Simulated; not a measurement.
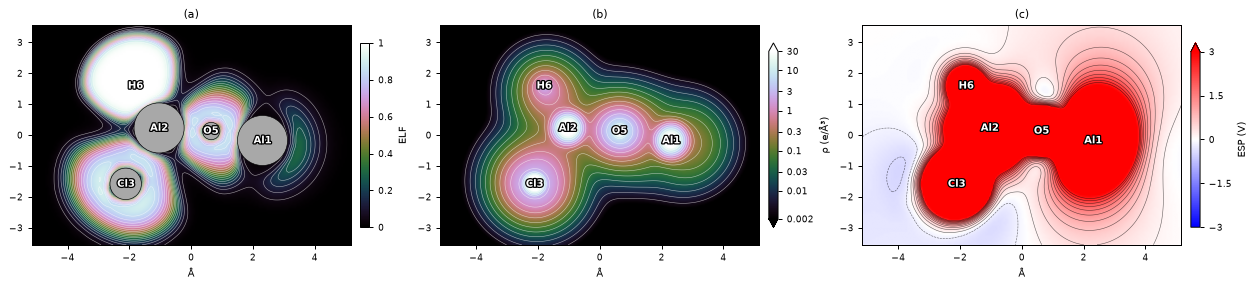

Figure 1: Al2ClFH2O. (a) electron localisation function; (b) electron density; (c) molecular electrostatic potential on the plane of atoms O5, Al2 and H6. Grey discs cover the atomic cores in the ELF map.

Geometry: B3LYP-D3(BJ)/6-311G**.

Method: isolated molecule in a Gaussian basis; Kohn-Sham density functional theory, functional PBE0.

Input file:

```
crystal:
  periodic: [false, false, false]
  atoms:
    - symbol: Al
      position_ang: [-1.956373, 0.681644, -0.513899]
    - symbol: Al
      position_ang: [0.832462, -0.560797, 0.920033]
    - symbol: Cl
      position_ang: [2.592464, -0.210703, -0.187270]
    - symbol: F
      position_ang: [-2.374362, 2.247933, -0.111548]
    - symbol: O
      position_ang: [-0.623512, -0.013338, 0.261592]
    - symbol: H
      position_ang: [0.912082, -1.317396, 2.281661]
    - symbol: H
      position_ang: [-2.815449, -0.086731, -1.562608]
basis:
  gaussian:
    orbitals: def2-TZVPD
hamiltonian:
  xc: {name: PBE0}
output: {forces: true, orbitals: {seedname: orbitals}}
```

Launched as:

```sh
dft run input.yaml --threads 2 --pin off --max-ram 4350MiB --events-out events.jsonl --progress --plain --runs-dir runs
```

Describe what can be read from this map.

Answer. The plane passes through Al, Cl, O and H nuclei. Al–O (1.69 Å): ρ is about 0.91 e/Å³ halfway; the ELF peaks at about 0.85 in the valence shell of O, 0.6 Å from its nucleus, and is about 0.50 at the midpoint. Al–Cl (2.11 Å): ρ at the midpoint is about 0.73 e/Å³; the ELF peaks at about 0.85 in the valence shell of Cl, 0.9 Å from its nucleus, and is about 0.80 at the midpoint. Al–H (1.56 Å): ρ at the midpoint is about 0.59 e/Å³; the ELF climbs to about 1 towards the hydrogen. The ELF also peaks beside Cl3 and O5, away from the bonds: lone-pair regions. Outside the dense part of the molecule the potential is most negative (−0.5 V) near Cl3.

The run behind this (7 atoms in its input) needed 16 s of wall time on 2 threads of Intel Xeon Platinum 8259CL (Skylake/Cascade Lake). The host was shared, and the program was a development build.
